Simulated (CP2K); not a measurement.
# BSi2NH8 (SMILES NB[SiH2][SiH3]): GFN1-xTB

What is the energy difference between two shapes of BSi2NH8 at GFN1-xTB? 

The results are computed with CP2K 2026.2.

3 further runs of the same task are left out: 1 that didn't finish, 2 set aside as unsound or not needed.

**1. The molecule**

BSi2NH8 has 12 atoms, charge 0, and is taken as a singlet. As SMILES, `NB[SiH2][SiH3]`. The shape is that of a GFN2-xTB optimisation. This is one conformer, not always the lowest.

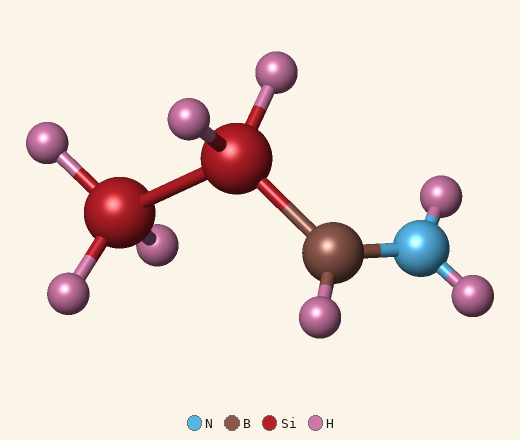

Viewed from a chosen angle; nitrogen blue, boron brown, silicon red, hydrogen pink.

**2. Energy and gradient at GFN1-xTB**

File qs.inp:

```
&GLOBAL
  PROJECT qs
  RUN_TYPE ENERGY_FORCE
  PRINT_LEVEL MEDIUM
&END GLOBAL
&FORCE_EVAL
  METHOD Quickstep
  &DFT
    CHARGE 0
    MULTIPLICITY 1
    # Quickstep
    &QS
      METHOD XTB
      EPS_DEFAULT 1.0E-10
      &XTB
        GFN_TYPE 1
        CHECK_ATOMIC_CHARGES F
      &END XTB
    &END QS
    &POISSON
      PERIODIC NONE
      POISSON_SOLVER ANALYTIC
    &END POISSON
    # self-consistent field
    &SCF
      SCF_GUESS ATOMIC
      EPS_SCF 1.0E-07
      MAX_SCF 150
      ADDED_MOS 4
      &DIAGONALIZATION
        ALGORITHM STANDARD
      &END DIAGONALIZATION
      &MIXING
        METHOD BROYDEN_MIXING
        ALPHA 0.4
        NBUFFER 8
      &END MIXING
      &SMEAR ON
        METHOD FERMI_DIRAC
        ELECTRONIC_TEMPERATURE [K] 300
      &END SMEAR
    &END SCF
    &PRINT
      &MOMENTS
        PERIODIC F
        REFERENCE COM
        MAX_MOMENT 1
      &END MOMENTS
      &MO ON
        ENERGIES T
        OCCUPATION_NUMBERS T
        NDIGITS 6
        &EACH
          QS_SCF 0
        &END EACH
        ADD_LAST NUMERIC
      &END MO
      &HIRSHFELD OFF
      &END HIRSHFELD
    &END PRINT
  &END DFT
  &SUBSYS
    # box in angstrom
    &CELL
      ABC [angstrom] 17.2 16.1 16.2
      PERIODIC NONE
    &END CELL
    &COORD
      N     -1.871530     1.259430     0.817690
      B     -0.563710     0.898570     1.074840
      Si     0.134440    -0.823950     0.455850
      Si     1.514390    -0.663270    -1.401010
      H     -2.279170     2.143020     1.081000
      H     -2.534520     0.665050     0.346150
      H      0.092560     1.694830     1.643150
      H     -0.942710    -1.780420     0.098260
      H      0.878480    -1.579990     1.485710
      H      2.694170     0.173620    -1.155660
      H      2.035990    -1.940360    -1.893410
      H      0.841620    -0.046530    -2.552570
    &END COORD
    &TOPOLOGY
      &CENTER_COORDINATES
      &END CENTER_COORDINATES
    &END TOPOLOGY
  &END SUBSYS
  &PRINT
    &FORCES ON
    &END FORCES
  &END PRINT
&END FORCE_EVAL
```

The run is started by

```sh
$ OMP_NUM_THREADS=1 cp2k.psmp -i qs.inp -o qs.out
```

The program printed:

```text
CP2K| version string:                                       CP2K version 2026.2
[...]
 GLOBAL| Method name                                                        CP2K
[...]
 GLOBAL| Run type                                                   ENERGY_FORCE
[...]
                             - Atoms:                                         12
[...]
                             - Spherical basis functions:                     42
[...]
 Number of electrons:                                                         24
[...]
     1 NoMix/Diag. 0.40E+00    0.0     0.46479837       -12.6023340769 -1.26E+01
[...]
    42 Broy./Diag. 0.40E+00    0.0     9.8702E-09       -12.6342217823 -2.01E-08
  *** SCF run converged in    42 steps ***
[...]
  Fermi energy:                                                -0.31840219426346
[...]
 TB_DIPOLE| Moment [Debye]         -2.27453067       1.45566521       0.52172763
 TB_DIPOLE| Derivative [a.u.]       0.00000000       0.00000000       0.00000000
[...]
 ENERGY| Total FORCE_EVAL ( QS ) energy [hartree]            -12.634221773149862
 FORCES| Atomic forces [hartree/bohr]
 FORCES|   Atom     x               y               z               |f|
 FORCES|      1 -1.88962811E-02  6.57273768E-03 -3.83907565E-03   2.03717653E-02
 FORCES|      2  6.28799917E-03 -7.35999113E-03  3.96683662E-03   1.04615580E-02
 FORCES|      3  2.50050158E-03 -1.46223133E-02 -5.25202203E-03   1.57368450E-02
 FORCES|      4 -2.23823912E-04  9.40730916E-04  4.41269141E-04   1.06291592E-03
 FORCES|      5  2.14667261E-03 -1.07677803E-03  5.00591834E-05   2.40211577E-03
 FORCES|      6  1.58680421E-03  1.59466329E-04  6.72120133E-04   1.73064225E-03
 FORCES|      7  4.90940706E-03  9.77466999E-03  5.24614566E-03   1.21313023E-02
 FORCES|      8  1.71247823E-03  2.75796071E-03  2.33298281E-03   3.99771657E-03
 FORCES|      9 -2.76229974E-03  3.26460962E-03 -6.55702459E-04   4.32642133E-03
 FORCES|     10 -2.60310169E-04 -1.12657591E-03 -2.51176763E-03   2.76512410E-03
 FORCES|     11  4.27149911E-04  1.79309578E-03 -8.10214765E-04   2.01347895E-03
 FORCES|     12  2.57170217E-03 -1.07761261E-03  3.59368985E-04   2.81141371E-03
 FORCES| Sum     1.87350135E-16 -2.56088553E-16  2.01715814E-16
[...]
```

It took 0.3 s on 1 thread of Arm Neoverse V2, shared host.

**3. The distorted shape**

File run.inp:

```
&GLOBAL
  PROJECT run
  RUN_TYPE ENERGY_FORCE
  PRINT_LEVEL MEDIUM
&END GLOBAL
&FORCE_EVAL
  METHOD QS
  &DFT
    &QS
      METHOD XTB
      EPS_DEFAULT 1.0E-10
      &XTB
        GFN_TYPE 1
        CHECK_ATOMIC_CHARGES F
      &END XTB
    &END QS
    &POISSON
      PERIODIC NONE
      POISSON_SOLVER ANALYTIC
    &END POISSON
    &SCF
      SCF_GUESS ATOMIC
      EPS_SCF 1.0E-07
      MAX_SCF 150
      ADDED_MOS 4
      &DIAGONALIZATION
        ALGORITHM STANDARD
      &END DIAGONALIZATION
      &MIXING
        METHOD BROYDEN_MIXING
        ALPHA 0.4
        NBUFFER 8
      &END MIXING
      &SMEAR ON
        METHOD FERMI_DIRAC
        ELECTRONIC_TEMPERATURE [K] 300
      &END SMEAR
    &END SCF
    &PRINT
      &MOMENTS
        PERIODIC F
        REFERENCE COM
        MAX_MOMENT 1
      &END MOMENTS
      &MO ON
        ENERGIES T
        OCCUPATION_NUMBERS T
        NDIGITS 6
        &EACH
          QS_SCF 0
        &END EACH
        ADD_LAST NUMERIC
      &END MO
      &HIRSHFELD OFF
      &END HIRSHFELD
    &END PRINT
  &END DFT
  &SUBSYS
    &CELL
      ABC 17.2 16 16.2
      PERIODIC NONE
    &END CELL
    &COORD
      N     -1.932199     1.209342     0.863945
      B     -0.470855     0.903640     1.082233
      Si     0.177411    -0.863843     0.504259
      Si     1.492259    -0.619491    -1.382890
      H     -2.329307     2.131938     0.999833
      H     -2.442516     0.755031     0.374573
      H      0.099576     1.690056     1.624827
      H     -0.985103    -1.758917     0.121141
      H      0.827868    -1.553990     1.427755
      H      2.751499     0.235780    -1.198926
      H      2.089763    -1.917922    -1.950324
      H      0.810401     0.013750    -2.572722
    &END COORD
    &TOPOLOGY
      &CENTER_COORDINATES
      &END CENTER_COORDINATES
    &END TOPOLOGY
  &END SUBSYS
  &PRINT
    &FORCES ON
    &END FORCES
  &END PRINT
&END FORCE_EVAL
```

The run is started by

```sh
$ OMP_NUM_THREADS=1 cp2k.psmp -i run.inp > run.out 2>&1
```

The program printed:

```text
CP2K| version string:                                       CP2K version 2026.2
[...]
 GLOBAL| Method name                                                        CP2K
[...]
 GLOBAL| Run type                                                   ENERGY_FORCE
[...]
                             - Atoms:                                         12
[...]
                             - Spherical basis functions:                     42
[...]
 Number of electrons:                                                         24
[...]
     1 NoMix/Diag. 0.40E+00    0.0     0.73700043       -12.5365011049 -1.25E+01
[...]
    52 Broy./Diag. 0.40E+00    0.0     0.00000006       -12.5780854011 -1.41E-07
  *** SCF run converged in    52 steps ***
[...]
  Fermi energy:                                                -0.33167137807017
[...]
 TB_DIPOLE| Moment [Debye]         -1.69896532       1.30683062       0.61425815
 TB_DIPOLE| Derivative [a.u.]       0.00000000       0.00000000       0.00000000
[...]
 ENERGY| Total FORCE_EVAL ( QS ) energy [hartree]            -12.578085384973601
 FORCES| Atomic forces [hartree/bohr]
 FORCES|   Atom     x               y               z               |f|
 FORCES|      1  2.01893336E-01  1.46527290E-01  1.51930060E-01   2.92085448E-01
 FORCES|      2 -7.56999647E-02 -1.94783091E-02 -1.90819605E-02   8.04612353E-02
 FORCES|      3 -4.27872249E-02  2.47624878E-02 -5.55441889E-02   7.43578129E-02
 FORCES|      4  1.98534302E-02 -2.41302326E-03 -1.77249096E-02   2.67236560E-02
 FORCES|      5  9.63704764E-03 -2.35219610E-03  6.58146175E-03   1.19046694E-02
 FORCES|      6 -1.58777182E-01 -1.54640185E-01 -1.53737563E-01   2.69738797E-01
 FORCES|      7  2.10713165E-02  3.36306886E-02  2.01627532E-02   4.45147190E-02
 FORCES|      8  9.37434750E-03  7.21245428E-03  3.83546198E-03   1.24341729E-02
 FORCES|      9  3.25597776E-02 -3.43481669E-02  4.93251114E-02   6.83586300E-02
 FORCES|     10 -1.56779896E-02 -9.57871828E-03 -2.44606671E-03   1.85346822E-02
 FORCES|     11 -7.99761318E-03  1.65686152E-02  6.14947162E-03   1.93983718E-02
 FORCES|     12  6.55071907E-03 -5.89093812E-03  1.05503686E-02   1.37450118E-02
 FORCES| Sum    -3.39138440E-16  5.10876064E-16  3.19189120E-16
[...]
```

It took 0.3 s on 1 thread of Arm Neoverse V2, shared host.

**4. Outcome**

At GFN1-xTB:

| quantity | value |
| --- | --- |
| first shape: total energy | -12.63422 Eh |
| first shape: dipole moment (from atomic charges alone) | 2.75 D |
| first shape: HOMO energy | -11.04 eV |
| first shape: LUMO energy | -7.77 eV |
| first shape: HOMO–LUMO gap | 3.28 eV |
| first shape: dispersion energy | -10.50 kJ/mol |
| first shape: largest force on an atom | 1.048 eV/Å |
| distorted shape: total energy | -12.57809 Eh |
| distorted shape: dipole moment (from atomic charges alone) | 2.23 D |
| distorted shape: HOMO energy | -11.16 eV |
| distorted shape: LUMO energy | -8.13 eV |
| distorted shape: HOMO–LUMO gap | 3.03 eV |
| distorted shape: dispersion energy | -10.52 kJ/mol |
| distorted shape: largest force on an atom | 15.020 eV/Å |
| energy change with the atoms displaced | 1.528 eV |

What this shows: With the atoms displaced the energy rises by 1.53 eV (35 kcal/mol). The first shape isn't relaxed at this level, so the change isn't measured from a minimum. The largest force (first shape) is 1.05 eV/Å: the shape isn't a stationary point for this species at this level. The dipole (first shape) comes from point charges on the atoms alone, without atomic dipoles, so it is partial. The dipole (distorted shape) comes from point charges on the atoms alone, without atomic dipoles, so it is partial.
